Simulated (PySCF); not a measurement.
```
atom   x (Å)   y (Å)    z (Å)
  Cs  0.0000  0.0000  -2.0525
  Rb  0.0000  0.0000   3.2125
```

Core potentials replace the inner electrons of Cs and Rb.

These are results of PySCF, PBE0/def2-SVP, non-relativistic Hamiltonian with scalar-relativistic core potentials where named, at a bond length of 5.265 Å, not measurements.

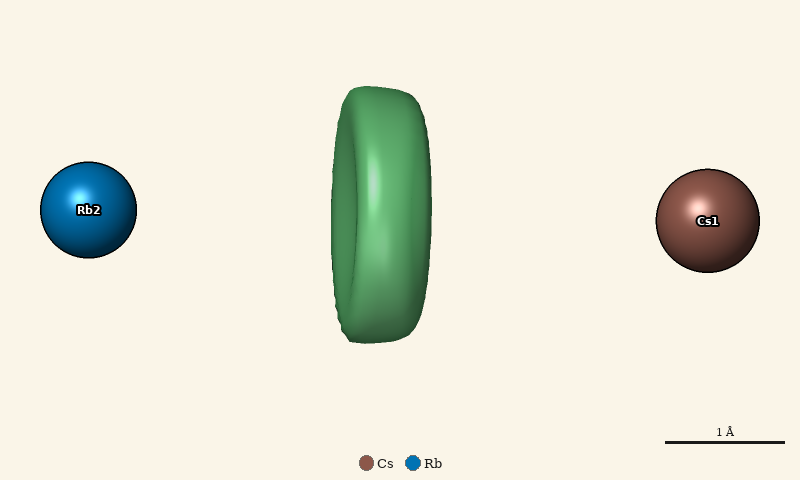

CsRb (charge +1, doublet). Isosurface of the electron localisation function at 0.75 (green), seen from one side. Only the valence region is drawn (cores and ρ < 0.01 e/Å³ removed).

Describe the localisation domains.

Answer. The surface consists of one lobe of the valence shell of Rb pointing towards Cs (polar bonds).

Values along some short contacts:
